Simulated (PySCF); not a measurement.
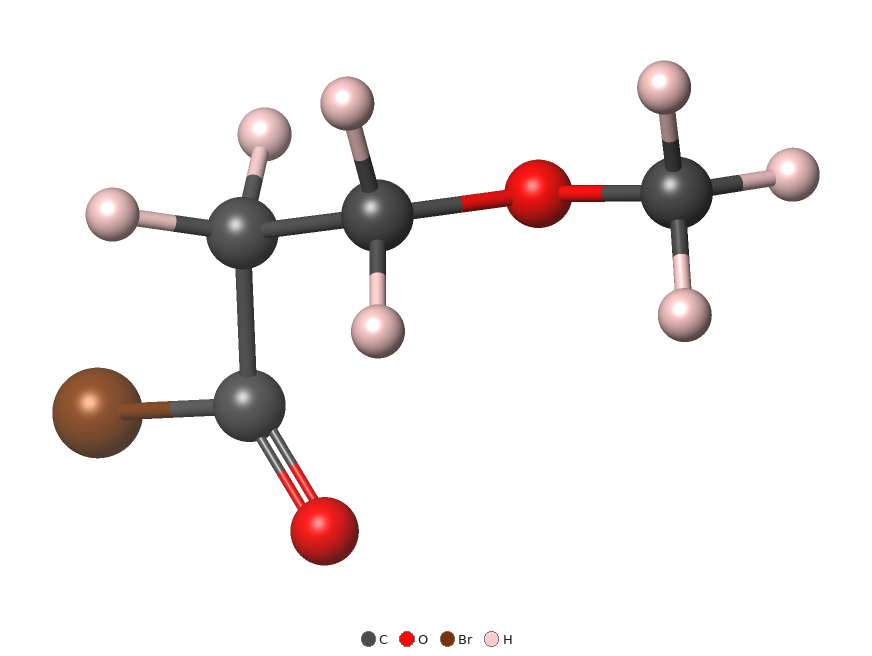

Computed geometry: GFN2-xTB optimisation. No frequency run is at hand to confirm it as a minimum. Method: B3LYP/def2-SVPD, gas phase (PySCF 2.14.0). Excitations: vertical, linear response.

Predict the main results.

The species is C₄H₇BrO₂ (`COCCC(=O)Br`).
- dipole moment: 3.64 D
- HOMO energy (Kohn–Sham orbital): −7.67 eV
- LUMO energy (Kohn–Sham orbital): −1.48 eV
- HOMO–LUMO gap: 6.19 eV
- mean static polarisability: 82.4 bohr³
- lowest vertical singlet excitation: 4.93 eV
- its oscillator strength: 0.000
- brightest of the 8 lowest singlets: 6.89 eV
- its oscillator strength: 0.02

The geometry is semi-empirical. Around Br such bond lengths and angles can be off by a tenth of an ångström or more and by several degrees, and values that hang on the shape move with them.

Run time: the TDDFT B3LYP/def2-SVPD run behind this (14 atoms in its input) took 69 s of wall time on one thread of Arm Neoverse N1, with a peak memory of 0.87 GiB. The host was shared with other jobs.
